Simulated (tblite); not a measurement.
**Run report: Si2H6O, geometry relaxation**

Si2H6O (disilanol), computed with GFN2-xTB geometry optimisation, gas phase (tblite 0.8.0).

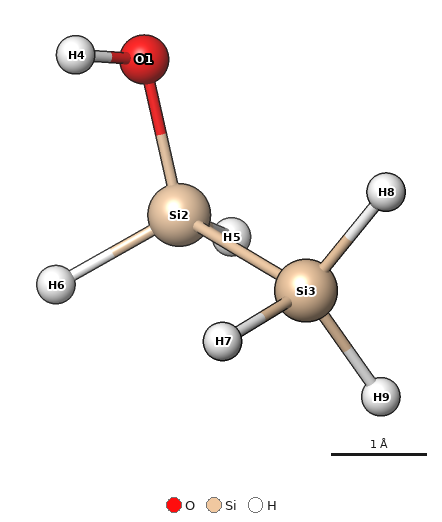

Fig. 1: The input geometry (ball-and-stick view, seen at a tilt; atoms are numbered from 1 in the order of the input). Bond lengths as drawn: H–O 1.00 Å, H–Si 1.46 to 1.49 Å, O–Si 1.69 Å and Si–Si 2.24 Å.

The input:
```
{"job": {"kind": "relax", "xc": "GFN2-xTB", "basis": "xTB"}, "charge": 0, "multiplicity": 1}
O     -1.754800     0.483600    -0.912500
Si    -0.818300    -0.437500     0.153400
Si     1.364000     0.052500     0.019100
H     -1.879400     1.381900    -0.490500
H     -1.078300    -1.865500    -0.039800
H     -1.313100    -0.130600     1.525600
H      1.616600     1.098100     1.010700
H      1.751900     0.569100    -1.297200
H      2.138400    -1.139700     0.408000
```

The first line tells a small driver script what to run in tblite; the rest is the geometry in Å.

Run as:
```bash
OMP_NUM_THREADS=1 python <driver script> task.json out
```

The program's output:
```
step      E/eV     max force
  0    -288.66231    2.144
  1    -288.75795    0.939
  2    -288.78237    0.444
  3    -288.80076    0.672
  4    -288.83284    0.676
  5    -288.85734    0.626
  6    -288.87733    0.467
  7    -288.88859    0.400
  8    -288.89784    0.386
  9    -288.90540    0.274
 10    -288.91153    0.246
 11    -288.91581    0.179
 12    -288.91804    0.147
 13    -288.91917    0.125
 14    -288.92018    0.091
 15    -288.92103    0.098
 16    -288.92165    0.072
 17    -288.92218    0.072
 18    -288.92286    0.078
 19    -288.92373    0.118
 20    -288.92444    0.114
 21    -288.92480    0.065
 22    -288.92499    0.044
 23    -288.92520    0.057
 24    -288.92555    0.072
 25    -288.92595    0.085
 26    -288.92621    0.052
 27    -288.92632    0.029
 28    -288.92641    0.030
 29    -288.92658    0.050
 30    -288.92685    0.075
 31    -288.92713    0.072
 32    -288.92729    0.036
 33    -288.92735    0.034
 34    -288.92739    0.023
 35    -288.92750    0.029
 36    -288.92765    0.045
 37    -288.92779    0.048
 38    -288.92786    0.028
 39    -288.92790    0.016
 40    -288.92793    0.015
 41    -288.92797    0.029
 42    -288.92804    0.038
 43    -288.92812    0.041
 44    -288.92820    0.034
 45    -288.92827    0.016
 46    -288.92831    0.012
 47    -288.92832    0.012
 48    -288.92834    0.012
 49    -288.92836    0.012
 50    -288.92839    0.013
 51    -288.92841    0.007
```

Trajectory as extended XYZ (Å, eV, eV/Å), 24 of the 52 frames kept, from step=0 to step=51:
```
9
Properties=species:S:1:pos:R:3:forces:R:3 step=0 energy=-288.66231
O    -1.7548    0.4836   -0.9125    0.5640   0.8810   1.8720
Si   -0.8183   -0.4375    0.1534   -1.4020   0.1690  -0.2160
Si    1.3640    0.0525    0.0191    0.5890   0.0700  -0.0550
H    -1.8794    1.3819   -0.4905   -0.0080  -1.4740  -1.0880
H    -1.0783   -1.8655   -0.0398   -0.2440   0.1290  -0.1970
H    -1.3131   -0.1306    1.5256   -0.0270  -0.0560  -0.2720
H     1.6166    1.0981    1.0107    0.2650   0.0990   0.0210
H     1.7519    0.5691   -1.2972    0.1970  -0.0570   0.0770
H     2.1384   -1.1397    0.4080    0.0670   0.2400  -0.1430
9
Properties=species:S:1:pos:R:3:forces:R:3 step=2 energy=-288.78237
O    -1.7376    0.4897   -0.8687    0.0520  -0.2450   0.1790
Si   -0.8509   -0.4338    0.1511    0.1450  -0.2190   0.3580
Si    1.3749    0.0540    0.0185   -0.1670   0.0170   0.0510
H    -1.8836    1.3597   -0.5143   -0.2220   0.2440  -0.2370
H    -1.0876   -1.8615   -0.0471   -0.3030   0.0770  -0.2250
H    -1.3149   -0.1324    1.5182   -0.1150  -0.0380  -0.0270
H     1.6259    1.1014    1.0113    0.2530   0.0700  -0.0120
H     1.7592    0.5676   -1.2956    0.2120  -0.0250   0.0140
H     2.1417   -1.1326    0.4035    0.1450   0.1190  -0.1020
9
Properties=species:S:1:pos:R:3:forces:R:3 step=4 energy=-288.83284
O    -1.7228    0.4714   -0.8248   -0.3930   0.2660  -0.3310
Si   -0.8575   -0.4507    0.1818    0.6100  -0.1840   0.2260
Si    1.3679    0.0574    0.0228   -0.0520   0.0920   0.0480
H    -1.9069    1.3674   -0.5523   -0.0720  -0.0480  -0.1740
H    -1.1232   -1.8532   -0.0737   -0.2830  -0.1140  -0.2000
H    -1.3280   -0.1371    1.5145   -0.2160  -0.0090   0.4750
H     1.6560    1.1098    1.0099    0.1710  -0.0050  -0.0810
H     1.7836    0.5638   -1.2922    0.0900  -0.0500   0.1010
H     2.1579   -1.1168    0.3908    0.1450   0.0520  -0.0630
9
Properties=species:S:1:pos:R:3:forces:R:3 step=7 energy=-288.88859
O    -1.7273    0.4563   -0.7849   -0.0800  -0.1350  -0.1530
Si   -0.8396   -0.4742    0.2286   -0.2930   0.2440  -0.1210
Si    1.3682    0.0706    0.0330    0.2270   0.0010   0.0430
H    -1.9429    1.3697   -0.6179    0.0670  -0.1110   0.0230
H    -1.1975   -1.8486   -0.1281   -0.0640   0.1300  -0.0270
H    -1.3646   -0.1476    1.5554   -0.0080  -0.1410   0.2260
H     1.7134    1.1215    1.0002    0.0820   0.0310  -0.0320
H     1.8235    0.5539   -1.2771   -0.0340  -0.0040   0.0410
H     2.1940   -1.0896    0.3676    0.1030  -0.0160   0.0000
9
Properties=species:S:1:pos:R:3:forces:R:3 step=9 energy=-288.90540
O    -1.7411    0.4462   -0.7937   -0.0150  -0.1710  -0.0420
Si   -0.8478   -0.4638    0.2341   -0.2170   0.1000   0.0550
Si    1.3829    0.0742    0.0397   -0.1000  -0.1000   0.0570
H    -1.9468    1.3613   -0.6332    0.0370  -0.0100   0.0100
H    -1.2232   -1.8379   -0.1451    0.0230   0.2690   0.0440
H    -1.3763   -0.1615    1.5883    0.1040  -0.1550  -0.1340
H     1.7356    1.1269    0.9946    0.0910   0.0840   0.0380
H     1.8312    0.5509   -1.2696   -0.0150   0.0320  -0.0540
H     2.2126   -1.0843    0.3617    0.0940  -0.0500   0.0250
9
Properties=species:S:1:pos:R:3:forces:R:3 step=11 energy=-288.91581
O    -1.7546    0.4334   -0.8050   -0.0580   0.0000   0.0240
Si   -0.8634   -0.4505    0.2401    0.1040  -0.0300   0.0720
Si    1.3870    0.0710    0.0478   -0.1560  -0.0360   0.0350
H    -1.9456    1.3520   -0.6426    0.0100  -0.0010  -0.0520
H    -1.2382   -1.8144   -0.1530    0.0220   0.1490   0.0360
H    -1.3777   -0.1806    1.6041    0.0620  -0.0770  -0.1490
H     1.7554    1.1349    0.9926    0.0500   0.0060  -0.0040
H     1.8337    0.5506   -1.2670   -0.0540  -0.0030   0.0140
H     2.2306   -1.0844    0.3598    0.0200  -0.0080   0.0240
9
Properties=species:S:1:pos:R:3:forces:R:3 step=13 energy=-288.91917
O    -1.7599    0.4284   -0.8036   -0.0420   0.0160   0.0470
Si   -0.8642   -0.4475    0.2448    0.1110   0.0200  -0.0530
Si    1.3815    0.0686    0.0520    0.0170   0.0170   0.0180
H    -1.9455    1.3494   -0.6498    0.0070   0.0110  -0.0570
H    -1.2427   -1.8001   -0.1545    0.0040   0.0000   0.0010
H    -1.3755   -0.1902    1.6012    0.0060  -0.0270   0.0030
H     1.7646    1.1373    0.9915    0.0150  -0.0420  -0.0330
H     1.8319    0.5500   -1.2648   -0.0840  -0.0250   0.0570
H     2.2369   -1.0838    0.3600   -0.0350   0.0300   0.0160
9
Properties=species:S:1:pos:R:3:forces:R:3 step=16 energy=-288.92165
O    -1.7683    0.4251   -0.7967   -0.0130   0.0050   0.0210
Si   -0.8552   -0.4431    0.2426   -0.0710   0.0030  -0.0080
Si    1.3810    0.0687    0.0575    0.0600   0.0090   0.0090
H    -1.9447    1.3505   -0.6622    0.0130   0.0300  -0.0400
H    -1.2451   -1.7904   -0.1561    0.0220  -0.0480  -0.0220
H    -1.3724   -0.2007    1.5993    0.0230  -0.0070   0.0230
H     1.7739    1.1351    0.9879    0.0230   0.0180   0.0280
H     1.8205    0.5470   -1.2580   -0.0440   0.0060  -0.0370
H     2.2373   -1.0802    0.3625   -0.0130  -0.0160   0.0250
9
Properties=species:S:1:pos:R:3:forces:R:3 step=18 energy=-288.92286
O    -1.7756    0.4242   -0.7928   -0.0230   0.0280  -0.0100
Si   -0.8551   -0.4400    0.2406   -0.0300  -0.0480   0.0540
Si    1.3860    0.0697    0.0616   -0.0660   0.0000   0.0020
H    -1.9427    1.3533   -0.6726    0.0180   0.0240  -0.0310
H    -1.2447   -1.7889   -0.1591    0.0330  -0.0170  -0.0210
H    -1.3689   -0.2077    1.6020    0.0280   0.0000  -0.0010
H     1.7815    1.1355    0.9881    0.0320   0.0440   0.0490
H     1.8097    0.5458   -1.2571   -0.0100   0.0180  -0.0710
H     2.2369   -1.0798    0.3663    0.0180  -0.0480   0.0280
9
Properties=species:S:1:pos:R:3:forces:R:3 step=20 energy=-288.92444
O    -1.7865    0.4249   -0.7857   -0.0110   0.0200  -0.0150
Si   -0.8575   -0.4392    0.2403    0.0270  -0.0410   0.0410
Si    1.3888    0.0715    0.0673   -0.1130   0.0040  -0.0100
H    -1.9383    1.3599   -0.6901    0.0340  -0.0050  -0.0090
H    -1.2407   -1.7897   -0.1650    0.0290   0.0130  -0.0200
H    -1.3615   -0.2167    1.6052    0.0050   0.0070   0.0180
H     1.7940    1.1384    0.9920    0.0140   0.0120   0.0130
H     1.7927    0.5452   -1.2610    0.0100   0.0040  -0.0250
H     2.2361   -1.0823    0.3740    0.0050  -0.0150   0.0070
9
Properties=species:S:1:pos:R:3:forces:R:3 step=22 energy=-288.92499
O    -1.7889    0.4256   -0.7831    0.0090  -0.0170   0.0040
Si   -0.8582   -0.4409    0.2417   -0.0080   0.0080   0.0050
Si    1.3851    0.0724    0.0681   -0.0170   0.0060  -0.0070
H    -1.9352    1.3622   -0.6954    0.0390  -0.0070   0.0010
H    -1.2376   -1.7904   -0.1678    0.0180   0.0060  -0.0200
H    -1.3591   -0.2183    1.6067   -0.0060   0.0030   0.0300
H     1.7976    1.1395    0.9938   -0.0070  -0.0200  -0.0210
H     1.7883    0.5452   -1.2635    0.0000  -0.0090   0.0170
H     2.2351   -1.0833    0.3765   -0.0300   0.0310  -0.0100
9
Properties=species:S:1:pos:R:3:forces:R:3 step=24 energy=-288.92555
O    -1.7899    0.4247   -0.7814    0.0130  -0.0250   0.0190
Si   -0.8594   -0.4421    0.2442   -0.0480   0.0320   0.0020
Si    1.3788    0.0737    0.0678    0.0720   0.0060  -0.0010
H    -1.9281    1.3631   -0.6990    0.0370  -0.0080   0.0010
H    -1.2326   -1.7902   -0.1723    0.0060  -0.0070  -0.0130
H    -1.3578   -0.2190    1.6110   -0.0080  -0.0070   0.0100
H     1.7996    1.1386    0.9933   -0.0200  -0.0200  -0.0280
H     1.7852    0.5444   -1.2642   -0.0090  -0.0100   0.0250
H     2.2313   -1.0813    0.3775   -0.0430   0.0390  -0.0170
9
Properties=species:S:1:pos:R:3:forces:R:3 step=27 energy=-288.92632
O    -1.7947    0.4220   -0.7770   -0.0070  -0.0010   0.0160
Si   -0.8637   -0.4410    0.2490    0.0080  -0.0030   0.0080
Si    1.3742    0.0766    0.0687    0.0130   0.0030   0.0000
H    -1.9117    1.3643   -0.7085    0.0250   0.0000  -0.0040
H    -1.2239   -1.7889   -0.1812   -0.0070   0.0030   0.0090
H    -1.3552   -0.2240    1.6199   -0.0200  -0.0130  -0.0110
H     1.8039    1.1368    0.9907   -0.0150   0.0250   0.0000
H     1.7758    0.5424   -1.2639    0.0040   0.0060  -0.0090
H     2.2224   -1.0763    0.3793   -0.0010  -0.0200  -0.0080
9
Properties=species:S:1:pos:R:3:forces:R:3 step=29 energy=-288.92658
O    -1.7969    0.4210   -0.7735   -0.0110   0.0030   0.0020
Si   -0.8641   -0.4406    0.2509    0.0450  -0.0210  -0.0040
Si    1.3761    0.0777    0.0694   -0.0500   0.0010  -0.0020
H    -1.9055    1.3646   -0.7121    0.0210   0.0120  -0.0030
H    -1.2234   -1.7880   -0.1826   -0.0040   0.0070   0.0120
H    -1.3567   -0.2273    1.6207   -0.0220  -0.0080   0.0080
H     1.8040    1.1391    0.9897   -0.0060   0.0290   0.0060
H     1.7734    0.5424   -1.2643    0.0110   0.0090  -0.0170
H     2.2203   -1.0769    0.3787    0.0170  -0.0320  -0.0020
9
Properties=species:S:1:pos:R:3:forces:R:3 step=31 energy=-288.92713
O    -1.8011    0.4189   -0.7644   -0.0030   0.0040  -0.0120
Si   -0.8632   -0.4417    0.2560    0.0390  -0.0200  -0.0170
Si    1.3763    0.0807    0.0694   -0.0720  -0.0060  -0.0020
H    -1.8853    1.3657   -0.7189    0.0100   0.0270  -0.0040
H    -1.2204   -1.7868   -0.1850   -0.0040  -0.0050   0.0160
H    -1.3631   -0.2344    1.6234   -0.0090  -0.0090   0.0220
H     1.8004    1.1465    0.9871    0.0030   0.0130   0.0000
H     1.7698    0.5432   -1.2668    0.0110   0.0070  -0.0060
H     2.2136   -1.0801    0.3761    0.0250  -0.0110   0.0020
9
Properties=species:S:1:pos:R:3:forces:R:3 step=33 energy=-288.92735
O    -1.8012    0.4189   -0.7618    0.0090  -0.0110  -0.0040
Si   -0.8624   -0.4433    0.2576   -0.0170   0.0000  -0.0040
Si    1.3730    0.0817    0.0684   -0.0010  -0.0060   0.0010
H    -1.8758    1.3665   -0.7198    0.0050   0.0330  -0.0050
H    -1.2183   -1.7876   -0.1849   -0.0090  -0.0150   0.0140
H    -1.3663   -0.2362    1.6253    0.0060  -0.0150   0.0010
H     1.7972    1.1494    0.9857   -0.0020  -0.0040  -0.0110
H     1.7701    0.5439   -1.2681    0.0000   0.0010   0.0100
H     2.2108   -1.0812    0.3746    0.0100   0.0170  -0.0010
9
Properties=species:S:1:pos:R:3:forces:R:3 step=35 energy=-288.92750
O    -1.8011    0.4196   -0.7619    0.0050   0.0290   0.0020
Si   -0.8635   -0.4439    0.2575   -0.0280   0.0010   0.0070
Si    1.3708    0.0813    0.0686    0.0280  -0.0010   0.0000
H    -1.8738    1.3685   -0.7216    0.0100  -0.0160  -0.0040
H    -1.2188   -1.7889   -0.1842   -0.0110  -0.0110   0.0110
H    -1.3658   -0.2384    1.6267    0.0060  -0.0140  -0.0120
H     1.7979    1.1493    0.9846   -0.0080  -0.0050  -0.0100
H     1.7696    0.5440   -1.2674   -0.0050   0.0000   0.0090
H     2.2119   -1.0795    0.3747    0.0020   0.0160  -0.0020
9
Properties=species:S:1:pos:R:3:forces:R:3 step=38 energy=-288.92786
O    -1.8013    0.4239   -0.7581    0.0050   0.0190   0.0050
Si   -0.8674   -0.4467    0.2588    0.0010  -0.0030   0.0030
Si    1.3679    0.0810    0.0684    0.0080   0.0030  -0.0040
H    -1.8560    1.3744   -0.7278    0.0090  -0.0270   0.0010
H    -1.2219   -1.7939   -0.1782   -0.0130   0.0060  -0.0050
H    -1.3690   -0.2503    1.6290    0.0040   0.0020  -0.0040
H     1.7933    1.1539    0.9784   -0.0080  -0.0040   0.0070
H     1.7680    0.5456   -1.2659   -0.0100  -0.0020  -0.0090
H     2.2135   -1.0760    0.3724    0.0050   0.0060   0.0070
9
Properties=species:S:1:pos:R:3:forces:R:3 step=40 energy=-288.92793
O    -1.8021    0.4243   -0.7552    0.0070  -0.0130  -0.0010
Si   -0.8677   -0.4473    0.2602    0.0100  -0.0040  -0.0050
Si    1.3679    0.0818    0.0684   -0.0090  -0.0010  -0.0030
H    -1.8489    1.3747   -0.7308    0.0050   0.0080   0.0030
H    -1.2226   -1.7938   -0.1786   -0.0120   0.0040  -0.0060
H    -1.3702   -0.2536    1.6298    0.0040   0.0040   0.0060
H     1.7922    1.1557    0.9775   -0.0060  -0.0030   0.0080
H     1.7658    0.5457   -1.2667   -0.0080  -0.0010  -0.0100
H     2.2128   -1.0756    0.3722    0.0100   0.0060   0.0080
9
Properties=species:S:1:pos:R:3:forces:R:3 step=42 energy=-288.92804
O    -1.8028    0.4250   -0.7504    0.0040  -0.0370  -0.0090
Si   -0.8681   -0.4491    0.2623    0.0080  -0.0030  -0.0040
Si    1.3665    0.0829    0.0684   -0.0080  -0.0060   0.0000
H    -1.8369    1.3756   -0.7369    0.0030   0.0370   0.0070
H    -1.2259   -1.7933   -0.1807   -0.0090   0.0000  -0.0050
H    -1.3702   -0.2594    1.6324    0.0050   0.0060   0.0080
H     1.7910    1.1574    0.9768   -0.0070   0.0000   0.0040
H     1.7598    0.5454   -1.2688   -0.0060  -0.0010  -0.0040
H     2.2136   -1.0724    0.3737    0.0100   0.0040   0.0040
9
Properties=species:S:1:pos:R:3:forces:R:3 step=44 energy=-288.92820
O    -1.8006    0.4262   -0.7482   -0.0020  -0.0320  -0.0100
Si   -0.8685   -0.4521    0.2630   -0.0010  -0.0010   0.0060
Si    1.3645    0.0827    0.0673    0.0060  -0.0070   0.0040
H    -1.8250    1.3773   -0.7401    0.0020   0.0330   0.0080
H    -1.2333   -1.7939   -0.1813   -0.0030  -0.0030  -0.0060
H    -1.3687   -0.2641    1.6347    0.0070   0.0070  -0.0010
H     1.7866    1.1575    0.9768   -0.0100   0.0070  -0.0030
H     1.7537    0.5452   -1.2716   -0.0040  -0.0020   0.0050
H     2.2184   -1.0667    0.3764    0.0050  -0.0010  -0.0030
9
Properties=species:S:1:pos:R:3:forces:R:3 step=47 energy=-288.92832
O    -1.7961    0.4261   -0.7531   -0.0020   0.0110   0.0030
Si   -0.8679   -0.4536    0.2612   -0.0030  -0.0020   0.0000
Si    1.3655    0.0805    0.0657    0.0000  -0.0030   0.0070
H    -1.8269    1.3777   -0.7327    0.0010  -0.0100   0.0010
H    -1.2384   -1.7952   -0.1789    0.0010  -0.0010  -0.0070
H    -1.3671   -0.2599    1.6326    0.0050   0.0060  -0.0020
H     1.7797    1.1562    0.9778   -0.0040   0.0080  -0.0060
H     1.7551    0.5453   -1.2724   -0.0040  -0.0030   0.0080
H     2.2233   -1.0651    0.3768    0.0040  -0.0040  -0.0040
9
Properties=species:S:1:pos:R:3:forces:R:3 step=49 energy=-288.92836
O    -1.7957    0.4261   -0.7533    0.0030   0.0080   0.0070
Si   -0.8680   -0.4542    0.2612    0.0020  -0.0030  -0.0110
Si    1.3659    0.0799    0.0662   -0.0100  -0.0030   0.0040
H    -1.8252    1.3777   -0.7311   -0.0010  -0.0080  -0.0020
H    -1.2387   -1.7957   -0.1793    0.0010   0.0010  -0.0050
H    -1.3667   -0.2587    1.6320    0.0010   0.0040   0.0050
H     1.7770    1.1578    0.9770    0.0010   0.0040  -0.0030
H     1.7547    0.5450   -1.2718   -0.0020  -0.0030   0.0040
H     2.2240   -1.0659    0.3760    0.0050  -0.0010  -0.0010
9
Properties=species:S:1:pos:R:3:forces:R:3 step=51 energy=-288.92841
O    -1.7957    0.4268   -0.7512    0.0020  -0.0010   0.0030
Si   -0.8686   -0.4559    0.2615    0.0020  -0.0010  -0.0070
Si    1.3649    0.0790    0.0677   -0.0060  -0.0020   0.0000
H    -1.8188    1.3784   -0.7329   -0.0020   0.0020   0.0000
H    -1.2412   -1.7960   -0.1817    0.0010   0.0020  -0.0010
H    -1.3651   -0.2598    1.6331   -0.0020   0.0000   0.0040
H     1.7744    1.1602    0.9755    0.0010   0.0000  -0.0010
H     1.7507    0.5440   -1.2710    0.0010  -0.0020  -0.0010
H     2.2264   -1.0646    0.3760    0.0020   0.0020   0.0020
```

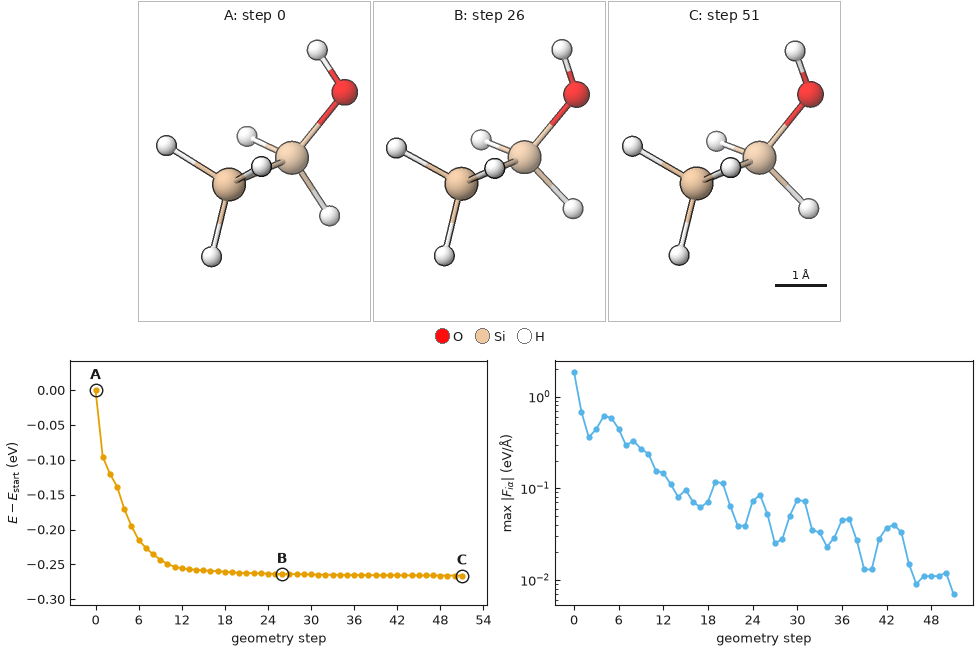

Fig. 2: Frames of the relaxation (ball-and-stick view, seen at an oblique angle) above the curves, on which the letters mark them (steps are counted from 0).

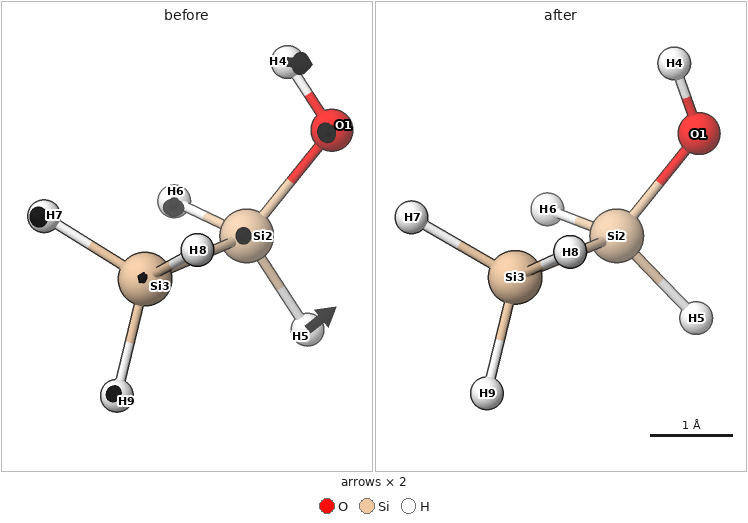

Fig. 3: Before (left) and after (right) the relaxation, at one scale (ball-and-stick view, seen at an oblique angle). The black arrows give the displacements, magnified 2 times. After 51 geometry steps the energy has fallen by 0.266 eV. Largest force component: 1.9 eV/Å at the start, 0.007 eV/Å at the end. H4 moves most after the best rigid fit: 0.25 Å. By element the largest moves are H 0.25 Å, O 0.17 Å, Si 0.12 Å. Distances before and after: Si2–Si3 2.241 → 2.305 Å, O1–Si2 1.692 → 1.632 Å, O1–H4 1.000 → 0.952 Å, Si2–H6 1.491 → 1.472 Å. Among the angles that change: Si2–O1–H4 107.0° → 122.8°, O1–Si2–H5 110.5° → 99.4°, Si2–Si3–H7 106.5° → 112.9°. (Atoms are counted from 1 in the order of the input.)

Summary:

- outcome: converged
- total energy: −288.9284 eV
- hardware: 1 CPU thread, shared host
- peak memory: 0.19 GiB

Run time: the GFN2-xTB geometry optimisation behind this (9 atoms in its input) took 0.1 s of wall time on one thread of AMD EPYC 9B45. The machine was shared, so the time is rough.
